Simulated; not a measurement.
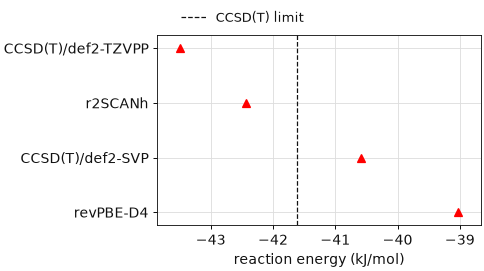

Electronic reaction energy of C₂H₅FO (CC(O)F) + H₂ ([H][H]) → CH₃FO (OCF) + CH₄ (C) (SMILES in brackets) at several levels (functionals in def2-TZVPP unless a basis is named), isolated molecules at PBE0-D4 triple-zeta geometries, minima by their frequencies, no zero-point or thermal terms. The line is frozen-core CCSD(T) at the basis limit (MP2 extrapolated from triple and quadruple zeta, plus CCSD(T) less MP2 in a smaller set). No dispersion term is added to r2SCANh. The distance of CCSD(T)/def2-TZVPP and CCSD(T)/def2-SVP to the limit includes basis error.

> Which level comes closest to the line (CCSD(T) limit), and which misses most?

Closest r2SCANh (−42.4 kJ/mol), against −41.6 kJ/mol; farthest revPBE-D4 (−39.0 kJ/mol).

> Give the values.

| level | kJ/mol | less CCSD(T) limit |
| --- | --- | --- |
| CCSD(T)/def2-TZVPP | −43.5 | −1.9 |
| r2SCANh | −42.4 | −0.8 |
| CCSD(T)/def2-SVP | −40.6 | 1.0 |
| revPBE-D4 | −39.0 | 2.6 |
| CCSD(T) limit | −41.6 | 0.0 |
